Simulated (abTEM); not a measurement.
# Simulated microscope pictures of Mn₃ZnN along [001]

Mn₃ZnN in the cubic space group Pm3̄m; a = 3.794 Å. Multislice simulation (abTEM) with 200 keV electrons focused to a probe of 18 mrad half-angle, through 30 Å of crystal along [001], averaged over 2 snapshots of vibrating atoms. The potential is that of free atoms plus the change by bonding from a PBE density from GPAW (a 550 eV cutoff and 6 × 6 × 6 k-points). Symbols in the lower left quarter mark the atom columns.

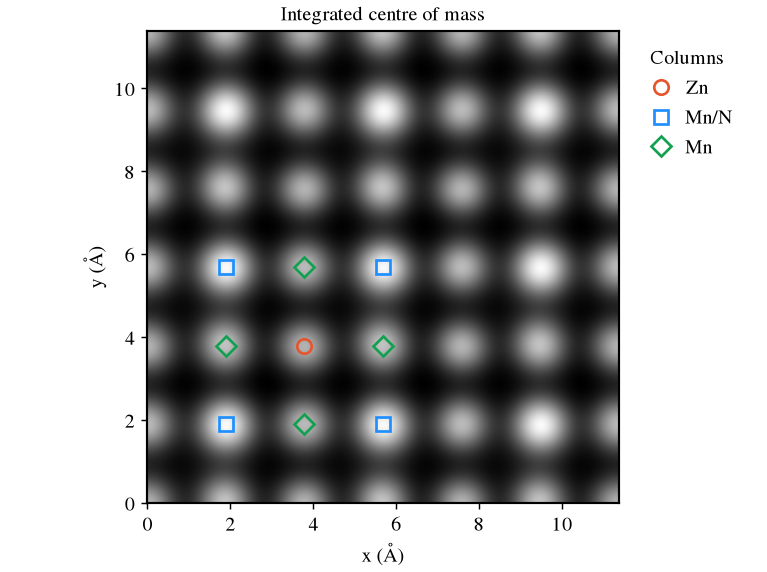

The integrated centre-of-mass signal is built from the deflection of the beam and is bright on the atoms; here the Mn/N column is the brightest and Zn the faintest of the columns. In the length of one repeat the Mn/N column holds two atoms and the Zn column one.

Whether Mn₃ZnN takes this structure at room conditions isn't tested here.

Run time: 7.6 s on 1 thread of Intel Xeon at 2.60GHz (Ice Lake), shared host (abTEM, STEM image, Mn3ZnN).
